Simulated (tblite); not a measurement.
# Polarizability calculation of Al2H4S

Al2H4S, SMILES [AlH2][S][AlH2], computed with GFN2-xTB, R-SCC (tblite 0.8.0).

The geometry comes from this level: GFN2-xTB.

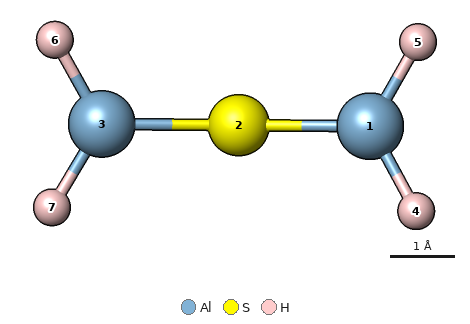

*The structure as given in the input (ball-and-stick view, seen on its broad side; atoms are numbered from 1 in the order of the input). Sticks mark near contacts.*

Bond lengths as drawn: Al–H 1.53 Å and Al–S 2.17 Å.

### Input (run.py)
```python
"""GFN2-xTB finite-field polarizability"""
import json
import numpy as np
from tblite.interface import Calculator
from tblite.library import ffi
from tblite.interface import symbols_to_numbers

symbols = list(map(str, np.loadtxt("geom.xyz", skiprows=2, usecols=0, dtype=str, ndmin=1)))
numbers = np.array(symbols_to_numbers(symbols))
positions = np.loadtxt("geom.xyz", skiprows=2, usecols=(1, 2, 3), ndmin=2) / 0.529177210903

def dipole(field):
    calculator = Calculator("GFN2-xTB", numbers, positions, charge=0, uhf=0)
    calculator.set("verbosity", 0)
    calculator.set("accuracy", 0.01)
    calculator.add("electric-field", ffi.new("double[3]", list(field)))
    return calculator.singlepoint()

F = 0.001  # field step, atomic units
sp = dipole([0.0, 0.0, 0.0])
alpha = np.array([(dipole(F * v).get('dipole') - dipole(-F * v).get('dipole')) / (2 * F) for v in np.eye(3)])
print(f"E = {sp.get('energy'):.8f} Eh")
print("polarizability tensor (bohr^3)")
for row in alpha:
    print("".join(f"{v:12.4f}" for v in row))
w = np.linalg.eigvalsh((alpha + alpha.T) / 2)
print("principal values", np.round(w, 3), " isotropic %.3f" % w.mean())
out = {k: np.asarray(sp.get(k)).tolist() for k in ("energy", "gradient", "charges", "dipole", "orbital-energies", "orbital-occupations")}
out.update(symbols=symbols, positions=(positions * 0.529177210903).tolist(), alpha=alpha.tolist())
json.dump(out, open("results.json", "w"))
```

### File geom.xyz
```
7

Al    -1.772540     0.471020    -1.070640
S     -0.235450    -0.294280     0.256850
Al     1.764580    -0.480580     1.080010
H     -2.061960    -0.246530    -2.396090
H     -2.608350     1.687080    -0.648770
H      2.261320     0.516790     2.135640
H      2.652400    -1.653510     0.643000
```

Command:
```bash
python run.py
```

### Log
```
E = -7.49206287 Eh
polarizability tensor (bohr^3)
     89.6073    -13.5095     23.4694
    -13.5090     60.7617      1.1103
     23.4693      1.1107     69.0177
principal values [ 47.528  64.397 107.462]  isotropic 73.129
```

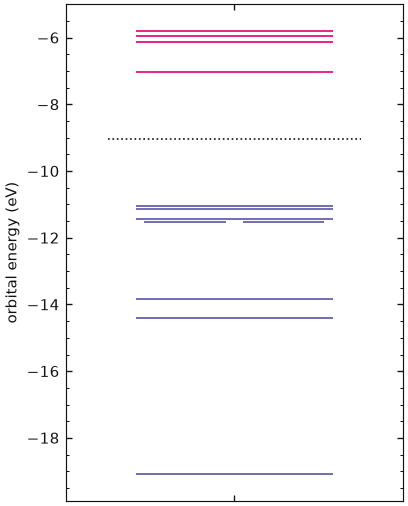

*Orbital energies near the frontier; the dotted line parts filled from empty levels, and levels within 0.02 eV of each other stand side by side.*

Highest filled −11.05 eV, lowest empty −7.02 eV, 4.03 eV apart.

### Summary

| quantity | value |
| --- | --- |
| outcome | converged |
| total energy | −7.492063 hartree |
| basis functions | 31 |
| largest force | 0.007 eV/Å |
| HOMO | −11.05 eV |
| LUMO | −7.02 eV |
| dipole moment | 0.66 D |
| hardware | 1 thread of Intel Xeon @ 2.70GHz, 189 GiB of memory available, shared host |
| peak memory | 0.068 GiB |

Run time: the tblite run behind this (7 atoms in its input) took 0.3 s (wall time) on one thread of Intel Xeon at 2.7 GHz. The machine was shared with other jobs.
